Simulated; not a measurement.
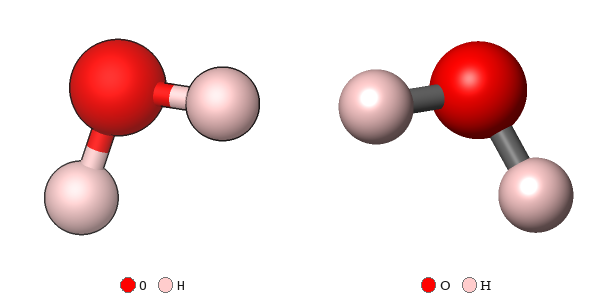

Both panels show the same species.

Question: Which formula does it have?

Answer: H₂O, 3 atoms: 2 hydrogen and 1 oxygen.

Question: Count the bonded pairs by element.

Answer: 2 O–H. Sticks follow a distance rule.

The parts below concern this one geometry. Atoms keep their numbers from picture to picture. Computed geometry: PBE0-D4/def2-TZVP optimisation.

### Shape

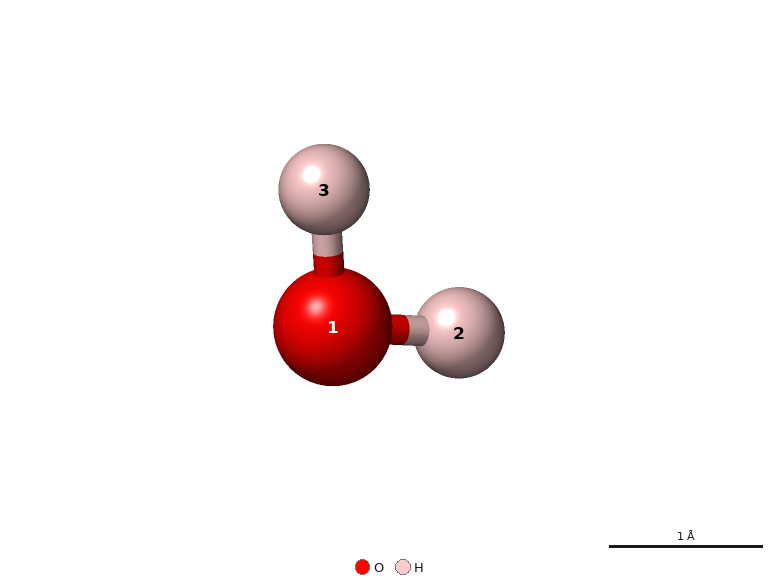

Atoms carry their numbers in the input.

Estimate the angles H2–O1–H3.

| angle | degrees |
| --- | --- |
| H2–O1–H3 | 105.1 |

### Charges

The questions are on Mulliken charges. Method: RKS PBE0-D4/def2-TZVP.

List the Mulliken charges.

```csv
atom,value (e)
O1,−0.65
H2,0.32
H3,0.32
```

### Vibrations

Harmonic vibrations computed with RKS PBE0-D4/def2-TZVP at a stationary point of the same level.

Question: List the wavenumbers.

Answer: 3 modes: 1623, 3852, 3960 cm⁻¹.

### Dipole moment

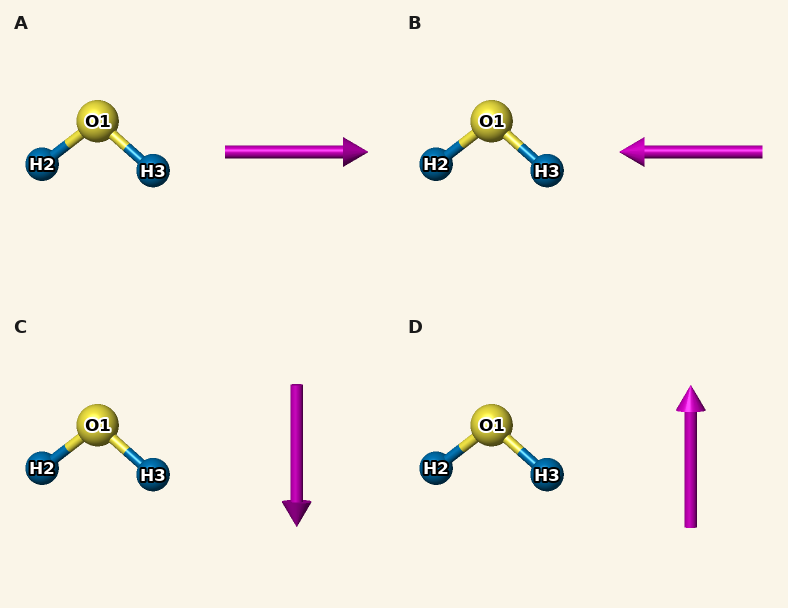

The same molecule four times, each with an arrow. Level of theory: RKS PBE0-D4/def2-TZVP.

Question: Which arrow points along the dipole moment, from the negative to the positive end?

Answer: C. The dipole moment is 2.07 D; it points from the side of O1 to the side of H2, H3 (the outermost atoms at the two ends).

Mulliken values depend strongly on the basis set and can even reverse the polarity of a bond.

Wall time of the runs with 3 atoms in the input: PBE0-D4/def2-TZVP relaxation, 0.55 s; PBE0-D4/def2-TZVP vibrational analysis, 0.65 s. They ran on 4 threads of Arm Neoverse V1. Launch command: `dft run in.yaml --threads 4 --pin off --events-out ev --progress --plain --max-ram 9574MiB`. The times give a sense of scale, and aren't a controlled comparison. The hosts were shared, so the times are rough. The program was a development build.
